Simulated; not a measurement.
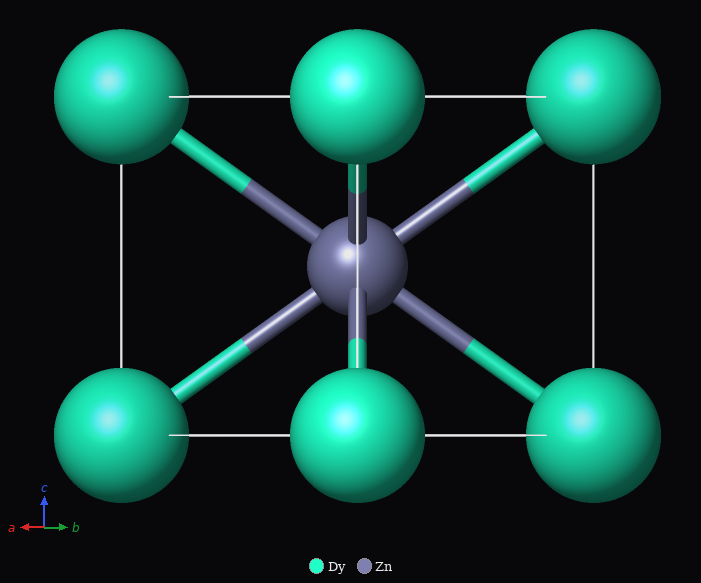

Drawn in the ball-and-stick manner and seen along [110]. The edges of the unit cell are marked.

Size of the cell: a = 3.55 Å, b = 3.55 Å, c = 3.60 Å, α = 90.00°, β = 90.00°, γ = 90.00°.

Connected in the drawing: Dy–Zn up to 3.46 Å (cut-off distances).

The composition is DyZn.

> What is Zn bonded to?

Each Zn has eight Dy in a cubic arrangement at about 3.1 Å.

> How do the bonded atoms link up through the crystal?

The bonds build a three-dimensional framework.

> Identify the parent structure behind the distortion.

Strictly the space group is P4/mmm (No. 123, within 0.01 Å). It is a distorted form of a primitive cubic structure, space group Pm-3m (No. 221) within 0.25 Å: caesium chloride (CsCl, B2) type.

The model was built from a structure type known for this compound. The cell was then strained or its atoms displaced on purpose. It was relaxed at fixed volume with DFT PBE, scalar-relativistic, plane waves, PAW.

Run time: the PBE fixed-volume relaxation behind this (2 atoms in its input) took 50 s of wall time on 2 threads of Arm Neoverse V1, with a peak memory of 0.54 GiB. The host was shared, and the program was a development build.
